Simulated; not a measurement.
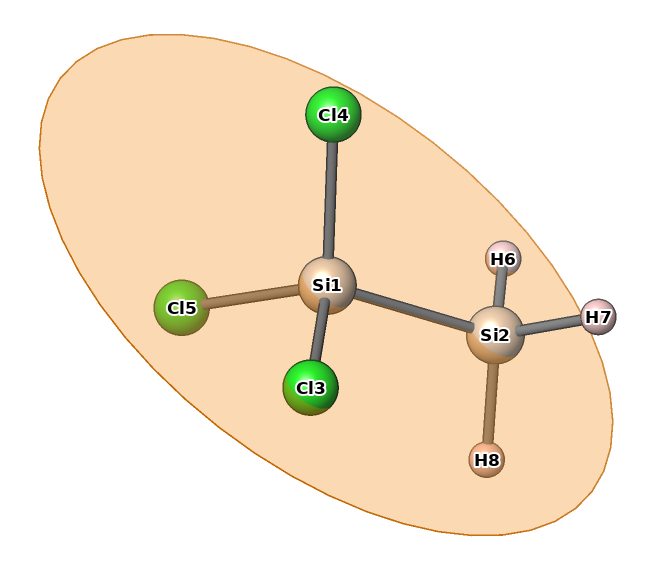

A disc through the centre of mass is drawn in. Distant atoms are faded towards the background colour. The geometry was computed by an optimisation with PBE0-D4/def2-TZVP.

Question: Is the plane of the disc a mirror plane of the structure?

Answer: Yes. The reflection leaves Si1, Si2, Cl3, H6 in place and moves Cl4 ↔ Cl5; H7 ↔ H8. The point group is C3v.

Time and hardware: the PBE0-D4/def2-TZVP relaxation behind this took 35 s of wall time on one NVIDIA H100 GPU, with 4 threads of AMD EPYC 7R13. Shared host and GPU; development build.
